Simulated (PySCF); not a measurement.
# MoF₄ (triplet): EPR parameters

Wanted: EPR parameters for MoF₄ (triplet) (`[F][Mo]([F])([F])[F]`).

Computed with PySCF 2.14.0 and routines of our own; the level stands in each step. Atoms count from 0.

## 1. The system as given

5 atoms, charge 0, multiplicity 3; geometry from: GFN2-xTB.

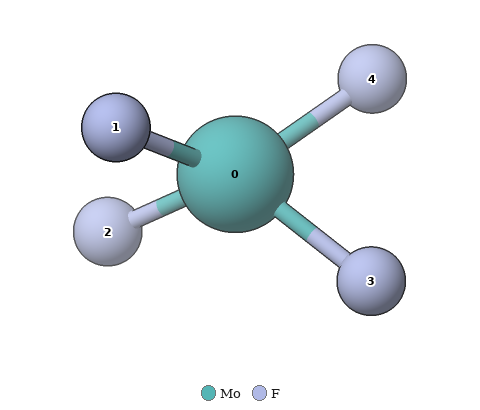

The starting geometry (molybdenum teal, fluorine light blue); sticks join atoms by distance alone.

## 2. Geometry optimisation at PBE0-D3(BJ)/def2-SVP

The job: settings as JSON, then the geometry in Å.

```
{"job": {"xc": "PBE0", "basis": "def2-SVP", "d3": "d3bj", "grid": 1, "maxiter": 30, "shake": 0.03, "kind": "geom"}, "charge": 0, "multiplicity": 3}
Mo     0.061010    -0.077530     0.012570
F      0.463950    -0.025490     1.763440
F      1.764990     0.002790    -0.187350
F     -1.057480     1.185220    -0.805550
F     -1.157630    -1.195470    -0.845240
```

Run with:

```console
> OMP_NUM_THREADS=1 python heavy_run.py task.json out
```

The driver reads the jobs from task.json and runs them one after another.

The program printed:

```text
step   0  E = -466.97970770  max force = 0.094514
step   1  E = -467.00224271  max force = 0.016277
step   2  E = -467.01132626  max force = 0.007766
step   3  E = -467.01494933  max force = 0.004303
step   4  E = -467.01571665  max force = 0.001981
step   5  E = -467.01584155  max force = 0.001619
step   6  E = -467.01596988  max force = 0.002714
step   7  E = -467.01607715  max force = 0.002661
step   8  E = -467.01613612  max force = 0.001573
step   9  E = -467.01616188  max force = 0.000414
step  10  E = -467.01617095  max force = 0.000231
optimisation converged
```

Wall time 2.3 min (1 thread of Arm Neoverse N1, shared host); peak memory 0.37 GiB.

The steps of the relaxation:

```csv
step,energy from step 0 (eV),largest force component (eV/Å)
0,0.0000,4.8601
1,-0.6132,0.8370
2,-0.8604,0.3993
3,-0.9590,0.2213
4,-0.9799,0.1019
5,-0.9833,0.0833
6,-0.9867,0.1396
7,-0.9897,0.1368
8,-0.9913,0.0809
9,-0.9920,0.0213
10,-0.9922,0.0119
```

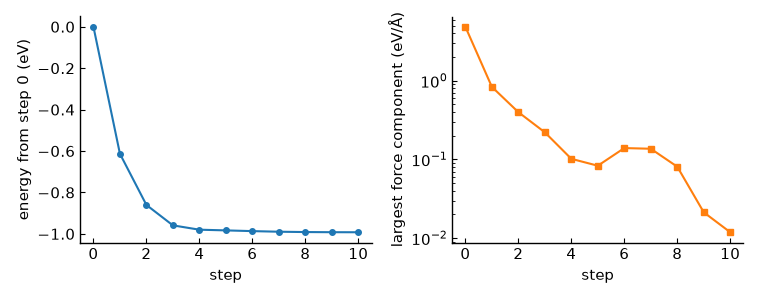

Energy and largest force along the relaxation.

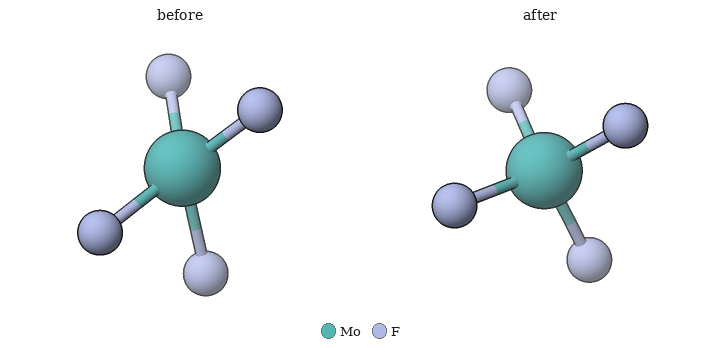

The geometry before (left) and after (right).

Close pairs (by a distance rule), those that changed most:

```csv
bond,before (Å),after (Å),change (Å)
Mo0–F2,1.718,1.846,+0.129
Mo0–F1,1.797,1.845,+0.048
Mo0–F3,1.875,1.846,-0.029
Mo0–F4,1.863,1.846,-0.017
```

The final coordinates are the input of the step that follows.

```csv
at the end point,value
point group (found at 0.08 Å tolerance),Td
"rotational constants (GHz, main isotopes)","2.946, 2.928, 2.912"
dipole moment (D),0.08
⟨S²⟩,2.005
```

## 3. EPR parameters: PBE0/pcH-1 Mo:dyall-v2z, spin–orbit

The job: settings as JSON, then the geometry in Å.

```
{"job": {"kind": "hepr", "xc": "PBE0", "basis": {"default": "pcH-1", "Mo": "dyall-v2z"}, "rel": "so"}, "charge": 0, "multiplicity": 3}
Mo     0.008079    -0.025488    -0.013130
F      0.003601    -0.027759     1.832277
F      1.754026    -0.073153    -0.611153
F     -0.786658     1.520067    -0.634347
F     -0.904209    -1.504146    -0.635776
```

With the program's defaults for keys left out, this is: PBE0/pcH-1 Mo:dyall-v2z EPR parameters from three collinear SCF solutions, X2C with spin-orbit coupling, screened-nuclear two-electron part, Gaussian nuclei, gas phase.

The program printed:

```text
spin-free SCF
start: lowest of 5 solutions in x2c-SVPall, at 0.0000 0.0000 0.0000 0.0000 0.0000 Eh above it
final grid: 60824 points
cycle   1  E = -4447.6959956579  dE = -6.553e-01  |g| = 3.612e-01  |ddm| = 5.786e-01
cycle   2  E = -4447.6945910392  dE =  1.405e-03  |g| = 1.330e-01  |ddm| = 6.928e-02
cycle   3  E = -4447.6906415918  dE =  3.949e-03  |g| = 1.579e-01  |ddm| = 1.127e-01
cycle   4  E = -4447.6968799095  dE = -6.238e-03  |g| = 4.132e-02  |ddm| = 8.094e-02
cycle   5  E = -4447.6973826958  dE = -5.028e-04  |g| = 1.844e-03  |ddm| = 1.570e-02
cycle   6  E = -4447.6973836266  dE = -9.307e-07  |g| = 2.665e-04  |ddm| = 1.331e-03
cycle   7  E = -4447.6973836466  dE = -2.001e-08  |g| = 1.580e-04  |ddm| = 1.822e-04
cycle   8  E = -4447.6973836542  dE = -7.556e-09  |g| = 2.911e-05  |ddm| = 7.250e-05
converged SCF energy = -4447.6973836542
two-component SCF, magnetisation along principal axis 1
cycle   1  E = -4447.4807644607  dE = -4.447e+03  |FDS-SDF| = 4.836e+01
cycle   2  E = -4447.9595467680  dE = -4.788e-01  |FDS-SDF| = 1.790e-01
cycle   3  E = -4447.9598388048  dE = -2.920e-04  |FDS-SDF| = 7.578e-03
cycle   4  E = -4447.9598941742  dE = -5.537e-05  |FDS-SDF| = 4.919e-03
cycle   5  E = -4447.9599153678  dE = -2.119e-05  |FDS-SDF| = 3.736e-03
cycle   6  E = -4447.9599388048  dE = -2.344e-05  |FDS-SDF| = 2.839e-03
cycle   7  E = -4447.9599547952  dE = -1.599e-05  |FDS-SDF| = 9.252e-04
cycle   8  E = -4447.9599575554  dE = -2.760e-06  |FDS-SDF| = 3.359e-04
cycle   9  E = -4447.9599577838  dE = -2.284e-07  |FDS-SDF| = 2.210e-04
cycle  10  E = -4447.9599578568  dE = -7.294e-08  |FDS-SDF| = 1.578e-04
cycle  11  E = -4447.9599578887  dE = -3.194e-08  |FDS-SDF| = 8.346e-05
cycle  12  E = -4447.9599579157  dE = -2.694e-08  |FDS-SDF| = 1.968e-05
converged, E = -4447.9599579157
two-component SCF, magnetisation along principal axis 2
cycle   1  E = -4447.4807644606  dE = -4.447e+03  |FDS-SDF| = 4.836e+01
cycle   2  E = -4447.9595467677  dE = -4.788e-01  |FDS-SDF| = 1.790e-01
cycle   3  E = -4447.9598387325  dE = -2.920e-04  |FDS-SDF| = 7.577e-03
cycle   4  E = -4447.9598940067  dE = -5.527e-05  |FDS-SDF| = 4.916e-03
cycle   5  E = -4447.9599151358  dE = -2.113e-05  |FDS-SDF| = 3.732e-03
cycle   6  E = -4447.9599384692  dE = -2.333e-05  |FDS-SDF| = 2.835e-03
cycle   7  E = -4447.9599543387  dE = -1.587e-05  |FDS-SDF| = 9.200e-04
cycle   8  E = -4447.9599570502  dE = -2.711e-06  |FDS-SDF| = 3.317e-04
cycle   9  E = -4447.9599572679  dE = -2.177e-07  |FDS-SDF| = 2.194e-04
cycle  10  E = -4447.9599573366  dE = -6.876e-08  |FDS-SDF| = 1.547e-04
cycle  11  E = -4447.9599573672  dE = -3.062e-08  |FDS-SDF| = 8.173e-05
cycle  12  E = -4447.9599573932  dE = -2.601e-08  |FDS-SDF| = 1.979e-05
converged, E = -4447.9599573932
two-component SCF, magnetisation along principal axis 3
cycle   1  E = -4447.4807644607  dE = -4.447e+03  |FDS-SDF| = 4.836e+01
cycle   2  E = -4447.9595467455  dE = -4.788e-01  |FDS-SDF| = 1.790e-01
cycle   3  E = -4447.9598386036  dE = -2.919e-04  |FDS-SDF| = 7.574e-03
cycle   4  E = -4447.9598937639  dE = -5.516e-05  |FDS-SDF| = 4.912e-03
cycle   5  E = -4447.9599148243  dE = -2.106e-05  |FDS-SDF| = 3.728e-03
cycle   6  E = -4447.9599380531  dE = -2.323e-05  |FDS-SDF| = 2.830e-03
cycle   7  E = -4447.9599538219  dE = -1.577e-05  |FDS-SDF| = 9.169e-04
cycle   8  E = -4447.9599565069  dE = -2.685e-06  |FDS-SDF| = 3.293e-04
cycle   9  E = -4447.9599567216  dE = -2.147e-07  |FDS-SDF| = 2.152e-04
cycle  10  E = -4447.9599567892  dE = -6.754e-08  |FDS-SDF| = 1.537e-04
cycle  11  E = -4447.9599568188  dE = -2.964e-08  |FDS-SDF| = 8.122e-05
converged, E = -4447.9599568188

g tensor 1.90126 1.90266 1.90506   isotropic 1.90299

Hyperfine (MHz)
atom isotope      a_iso        A1        A2        A3
  0   95Mo      135.34     133.85     135.38     136.81
  1    19F       54.76     -93.10     126.41     130.98
  2    19F       55.75     -93.14     128.38     132.02
  3    19F       54.69     -92.84     125.62     131.30
  4    19F       53.77     -92.55     125.67     128.21

Field gradients (au) and densities at the nuclei (bohr^-3)
atom        Vxx        Vyy        Vzz        centre      nuclear mean
  0 Mo     0.0162     0.0292    -0.0454      89397.074      87977.214
  1 F     -0.5536    -0.5700     1.1236        451.677        451.657
  2 F     -0.5581    -0.5736     1.1318        451.677        451.657
  3 F     -0.5495    -0.5736     1.1231        451.677        451.657
  4 F     -0.5530    -0.5631     1.1161        451.677        451.657
without picture change
  0 Mo                          -0.0483                    173373.363
```

Run time: 5.4 min. Hardware: 1 thread of Arm Neoverse N1, shared host; peak memory 0.97 GiB.

From this job:

```csv
quantity,value
g(iso),1.9030
```

Mulliken spin populations:

```csv
atom,value (e)
Mo0,1.77
F1,0.06
F2,0.06
F3,0.06
F4,0.06
```

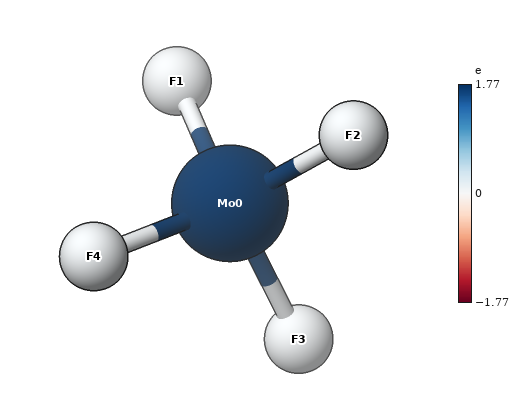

Mulliken spin populations, as colours on the atoms.

## 4. EPR parameters: PBE0/pcH-1 Mo:dyall-v2z, spin-free

The job: settings as JSON, then the geometry in Å.

```
{"job": {"kind": "hepr", "xc": "PBE0", "basis": {"default": "pcH-1", "Mo": "dyall-v2z"}, "rel": "sf"}, "charge": 0, "multiplicity": 3}
Mo     0.008079    -0.025488    -0.013130
F      0.003601    -0.027759     1.832277
F      1.754026    -0.073153    -0.611153
F     -0.786658     1.520067    -0.634347
F     -0.904209    -1.504146    -0.635776
```

Method: PBE0/pcH-1 Mo:dyall-v2z EPR parameters from three collinear SCF solutions, X2C without spin-orbit coupling, Gaussian nuclei, gas phase.

The program printed:

```text
spin-free SCF
start: lowest of 5 solutions in x2c-SVPall, at 0.0000 0.0000 0.0000 0.0000 0.0000 Eh above it
final grid: 60824 points
cycle   1  E = -4447.6959956579  dE = -6.553e-01  |g| = 3.612e-01  |ddm| = 5.786e-01
cycle   2  E = -4447.6945910392  dE =  1.405e-03  |g| = 1.330e-01  |ddm| = 6.928e-02
cycle   3  E = -4447.6906415918  dE =  3.949e-03  |g| = 1.579e-01  |ddm| = 1.127e-01
cycle   4  E = -4447.6968799095  dE = -6.238e-03  |g| = 4.132e-02  |ddm| = 8.094e-02
cycle   5  E = -4447.6973826958  dE = -5.028e-04  |g| = 1.844e-03  |ddm| = 1.570e-02
cycle   6  E = -4447.6973836266  dE = -9.307e-07  |g| = 2.665e-04  |ddm| = 1.331e-03
cycle   7  E = -4447.6973836466  dE = -2.001e-08  |g| = 1.580e-04  |ddm| = 1.822e-04
cycle   8  E = -4447.6973836542  dE = -7.556e-09  |g| = 2.911e-05  |ddm| = 7.250e-05
converged SCF energy = -4447.6973836542
two-component SCF, magnetisation along principal axis 1
cycle   1  E = -4447.6973836541  dE = -4.448e+03  |FDS-SDF| = 4.117e-05
cycle   2  E = -4447.6973836540  dE =  8.276e-11  |FDS-SDF| = 6.074e-05
converged, E = -4447.6973836540
two-component SCF, magnetisation along principal axis 2
cycle   1  E = -4447.6973836541  dE = -4.448e+03  |FDS-SDF| = 4.117e-05
cycle   2  E = -4447.6973836540  dE =  7.094e-11  |FDS-SDF| = 6.074e-05
converged, E = -4447.6973836540
two-component SCF, magnetisation along principal axis 3
cycle   1  E = -4447.6973836541  dE = -4.448e+03  |FDS-SDF| = 4.117e-05
cycle   2  E = -4447.6973836540  dE =  7.367e-11  |FDS-SDF| = 6.074e-05
converged, E = -4447.6973836540

g tensor 2.00236 2.00237 2.00237   isotropic 2.00237

Hyperfine (MHz)
atom isotope      a_iso        A1        A2        A3
  0   95Mo      111.82     110.85     111.77     112.84
  1    19F       42.96     -82.18     102.48     108.57
  2    19F       43.49     -82.89     104.55     108.80
  3    19F       42.90     -82.00     101.81     108.88
  4    19F       42.35     -81.15     102.38     105.81

Field gradients (au) and densities at the nuclei (bohr^-3)
atom        Vxx        Vyy        Vzz        centre      nuclear mean
  0 Mo     0.0162     0.0293    -0.0454      89377.478      87957.598
  1 F     -0.5544    -0.5709     1.1253        451.677        451.657
  2 F     -0.5590    -0.5745     1.1335        451.677        451.657
  3 F     -0.5503    -0.5744     1.1248        451.677        451.657
  4 F     -0.5538    -0.5639     1.1177        451.677        451.657
without picture change
  0 Mo                          -0.0483                    173376.202
```

It took 2.2 min on 1 thread of Arm Neoverse N1, shared host; peak memory 0.88 GiB.

Key values:

```csv
quantity,value
g(iso),2.0024
```

## 5. Summary of results

| quantity | value |
| --- | --- |
| rotational constants (main isotopes) | 2.95, 2.93, 2.91 GHz |
| g(iso) (step 3, PBE0/pcH-1 Mo:dyall-v2z, spin–orbit) | 1.9030 |
| a(iso) (step 3, PBE0/pcH-1 Mo:dyall-v2z, spin–orbit) | 95Mo Mo0 135.3, 19F F2 55.8, 19F F1 54.8 MHz |
| g(iso) (step 4, PBE0/pcH-1 Mo:dyall-v2z, spin-free) | 2.0024 |
| a(iso) (step 4, PBE0/pcH-1 Mo:dyall-v2z, spin-free) | 95Mo Mo0 111.8, 19F F2 43.5, 19F F1 43.0 MHz |

What this shows: The start was shaken at random, so part of the energy gained undoes that. The optimisation took 10 steps and gained 0.992 eV; among the close pairs (by a distance rule), Mo0–F2 changed most, from 1.718 to 1.846 Å. Without spin-orbit coupling g stays near the free electron's, so those rows hold no g shift.
